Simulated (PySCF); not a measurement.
## Electronic structure of C5H8F2SSi in real space

The calculation's input:

```
{"job": {"kind": "nmr", "xc": "PBE0", "basis": "pcSseg-1"}, "charge": 0, "multiplicity": 1}
F      1.105552     1.502785     0.792941
C      1.694727     0.263547     0.710025
C      0.771775    -0.734611     0.004302
C      0.319790    -0.183123    -1.354277
Si    -1.178024     0.918352    -0.954906
F     -2.387989     0.572756    -1.971444
C     -1.485702     0.093439     0.733770
C     -0.451219    -0.969951     0.852321
S     -0.601551    -2.279521     1.796711
H      2.623602     0.397165     0.147567
H      1.917267    -0.055302     1.733031
H      1.339005    -1.665068    -0.094591
H      1.145960     0.317670    -1.854130
H      0.011731    -1.011778    -1.993272
H     -1.026388     2.355934    -0.988742
H     -2.480695    -0.322151     0.890075
H     -1.324838     0.811887     1.540709
```

Launched as:

```sh
OMP_NUM_THREADS=1 python probes_run.py task.json out
```

Geometry: GFN2-xTB.

Theory: PBE0/pcSseg-1, SCF density, gas phase, non-relativistic in PySCF 2.14.0.

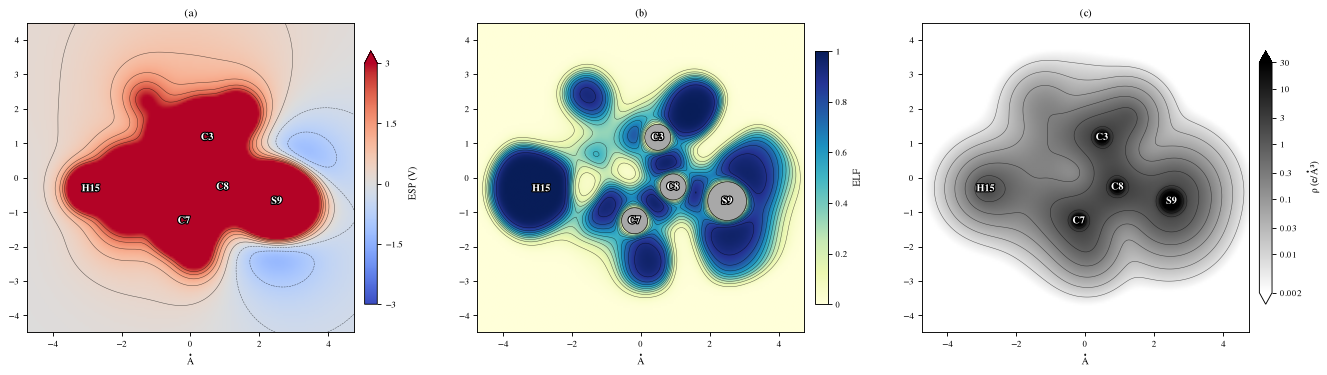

Figure 1. (a) electrostatic potential; (b) electron localisation function; (c) total electron density on the plane of atoms C7, C8 and S9. Grey discs cover the atomic cores in the ELF map.

### Read the bonding off the picture.

- The section cuts through C, S and H sites.
- C–C (1.49 Å): ρ at the midpoint is about 1.7 e/Å³; the ELF peaks at about 0.95 between the atoms: a shared electron pair.
- C–S (1.62 Å): ρ is about 1.6 e/Å³ halfway; the ELF peaks at about 0.90 between the atoms (localised, covalent bonding).
- C–C (1.51 Å): the density is about 1.7 e/Å³ at the midpoint; the ELF peaks at about 0.95 between the atoms: a shared electron pair.
- The ELF also peaks beside S9, away from the bonds: lone-pair regions.
- In this plane, outside the dense part of the molecule, the potential is most negative (−1.3 V) near S9.

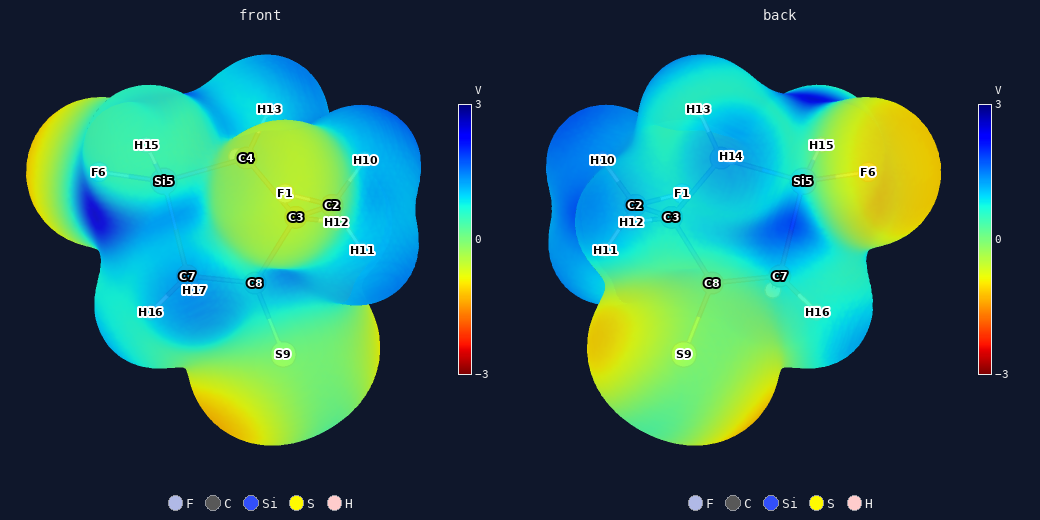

Figure 2. The molecular electrostatic potential painted on the density surface at 0.004 e/bohr³, seen from the front and from behind; red is negative and blue positive.

### Describe the electrostatic potential map.

The most negative region (about −1.2 V) lies over S9, the most positive (about +2.2 V) over Si5.

### What dipole moment does the calculation give?

Its dipole moment is 2.66 D.

Run time: the PBE0/pcSseg-1 NMR shielding run behind this (17 atoms in its input) took 97 s of wall time on one thread of Arm Neoverse N1, with a peak memory of 0.92 GiB. The host was shared with other jobs, which can slow a run.
